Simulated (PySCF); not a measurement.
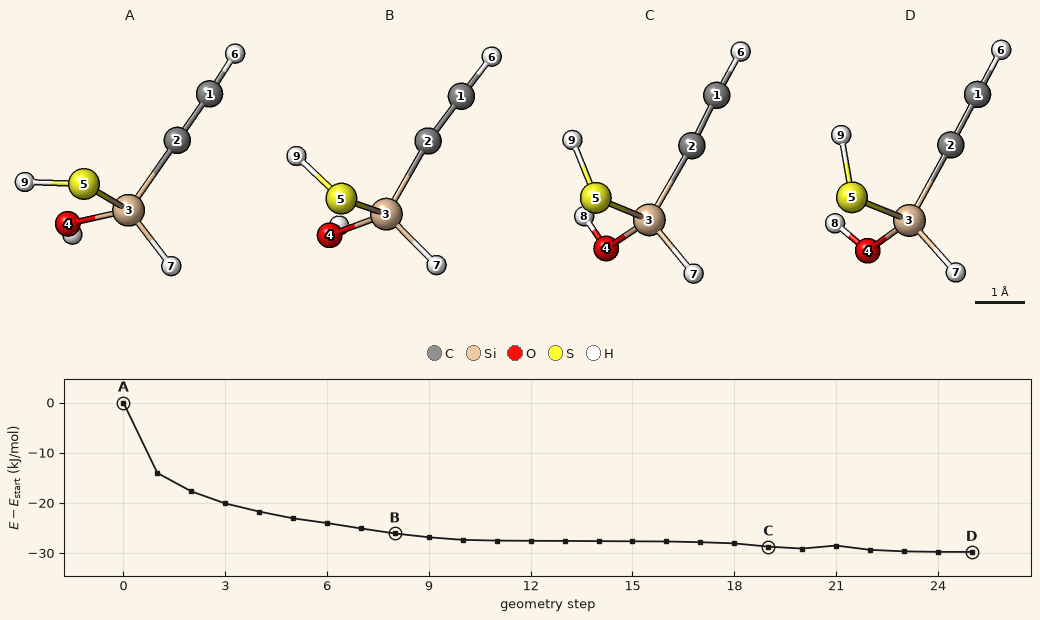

Frames of a relaxation of C2H4OSSi, marked on the history of the run. Style: ball-and-stick. Shown from a free direction.

The start comes from GFN2-xTB. Its atoms were then displaced at random by about 0.01 Å.

These are results of PBE0-D3(BJ)/def2-SVP geometry optimisation, gas phase (PySCF 2.14.0, density-fitted response routines), not measurements. 

> Describe the path.

The energy falls by 29.8 kJ/mol in 25 geometry steps. The largest move after the best rigid fit is that of H9, 1.22 Å. By element the largest moves are H 1.22 Å, O 0.78 Å, S 0.41 Å, C 0.30 Å, Si 0.22 Å. Near-neighbour distances that change, for instance: Si3–O4 1.595 → 1.656 Å, S5–H9 1.298 → 1.351 Å, C1–H6 1.028 → 1.076 Å, C2–Si3 1.865 → 1.834 Å. Among the angles between lasting bonds that change: O4–Si3–S5 103.5° → 114.8°, O4–Si3–H7 114.6° → 105.3°, Si3–O4–H8 123.1° → 117.5°. Among other motions, groups turn about Si3–O4 by about 115°, Si3–S5 by about 80°. From step 0 to 8: H9 moves most (0.58 Å), energy −26.1 kJ/mol. From step 8 to 19: O and H atoms move most (0.48 Å), energy −2.62 kJ/mol. From step 19 to 25: H8 moves most (0.25 Å), energy −1.06 kJ/mol.

| step | E − E(0), kJ/mol |
| --- | --- |
| 0 | 0.00 |
| 1 | -14.02 |
| 2 | -17.68 |
| 3 | -20.09 |
| 4 | -21.71 |
| 5 | -23.06 |
| 6 | -24.00 |
| 7 | -25.08 |
| 8 | -26.08 |
| 9 | -26.84 |
| 10 | -27.35 |
| 11 | -27.50 |
| 12 | -27.54 |
| 13 | -27.57 |
| 14 | -27.61 |
| 15 | -27.64 |
| 16 | -27.68 |
| 17 | -27.82 |
| 18 | -28.06 |
| 19 | -28.70 |
| 20 | -29.09 |
| 21 | -28.49 |
| 22 | -29.34 |
| 23 | -29.65 |
| 24 | -29.75 |
| 25 | -29.76 |

Timing: the PBE0-D3(BJ)/def2-SVP geometry optimisation behind this (9 atoms in its input) needed 76 s on one thread of Arm Neoverse V2, with a peak memory of 0.41 GiB. The host was shared, so the time is rough.
